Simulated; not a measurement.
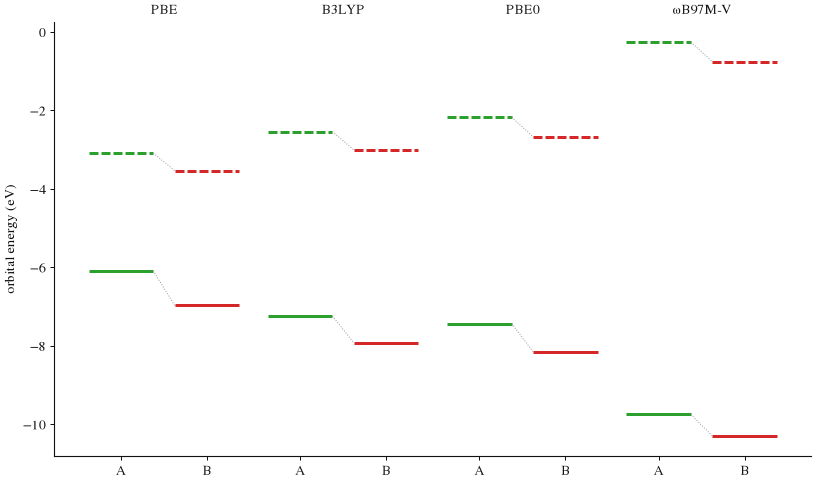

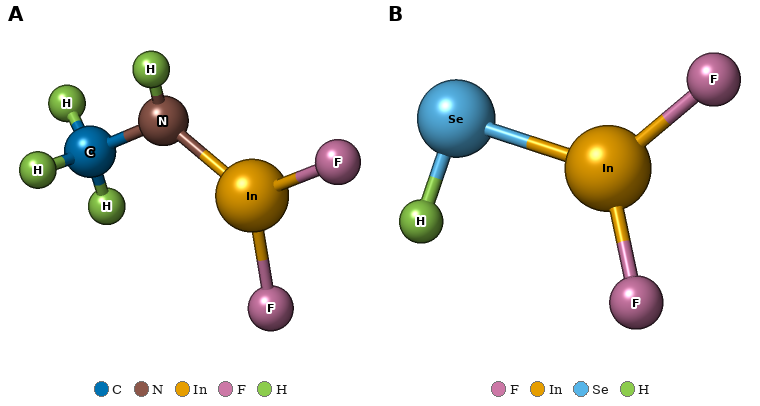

One change: A, CH₄F₂InN (SMILES C[NH][In]([F])[F]), becomes B, InHSeF₂ (SMILES [F][In]([F])[SeH]). CH₄N (bound through N) on In is replaced by SeH. HOMO (solid) and LUMO (dashed) computed in def2-TZVPP at PBE0-D4/def2-TZVP geometries, both minima by their frequencies, gas phase.

What does the change do to HOMO and LUMO?

PBE: the HOMO falls by 0.88 eV, the LUMO falls by 0.45 eV, and the separation goes from 3.00 to 3.44 eV. B3LYP: the HOMO falls by 0.69 eV, the LUMO falls by 0.47 eV, and the separation goes from 4.70 to 4.92 eV. PBE0: the HOMO falls by 0.72 eV, the LUMO falls by 0.50 eV, and the separation goes from 5.26 to 5.48 eV. ωB97M-V: the HOMO falls by 0.55 eV, the LUMO falls by 0.49 eV, and the separation goes from 9.49 to 9.55 eV.

Do the functionals agree on the effect?

They agree on the direction for both levels; the HOMO shift lies between −0.88 and −0.55 eV and the LUMO shift between −0.50 and −0.45 eV, while the separations themselves differ by up to 6.5 eV between functionals.

Known limits of this run: core potentials past krypton; spin-orbit coupling is left out, and with In it can shift these values; one conformer of each flexible molecule.
